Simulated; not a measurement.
# O on Os(0001): the work function

The potential energy of an electron, averaged over planes parallel to the surface, for a clean slab of Os(0001) and one with O on its upper face (PBE-D3(BJ)). Zero is each slab's Fermi level.

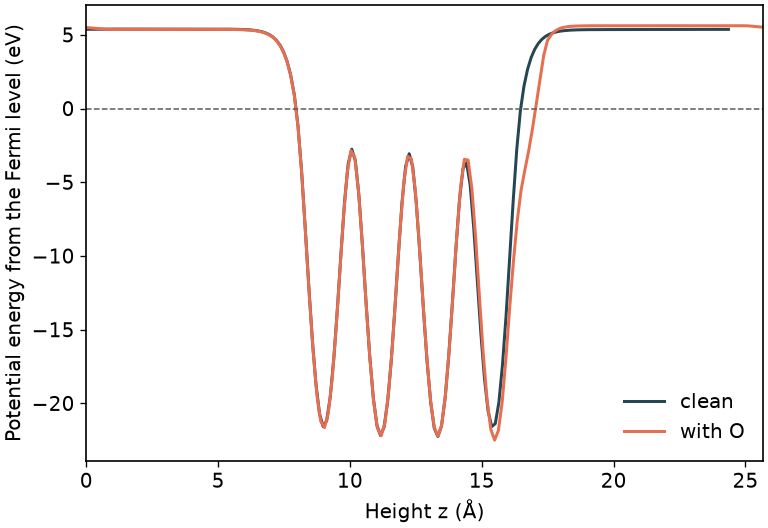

There is one O atom to 13.0 Å² of surface. O raises the work function of the covered face from 5.36 to 5.62 eV; the bare lower face of the same slab stays at 5.37 eV. A rise means that the layer carries a dipole with its negative end outwards, of 0.02 e Å for each adsorbate. The slopes at the cell's edges are the counter-step of the dipole correction.

Values given without a source come from calculations.

Run times and hardware (PBE-D3(BJ), cutoff 420 eV), all on 4 threads of Arm Neoverse V2, shared host:

| run | formula | atoms | k-mesh | wall time |
| --- | --- | --- | --- | --- |
| relaxation of atoms | Os | 4 | 13×13×1 | 11 s |
| relaxation of atoms and DOS | Os8O | 18 | 7×7×1 | 5.4 min |
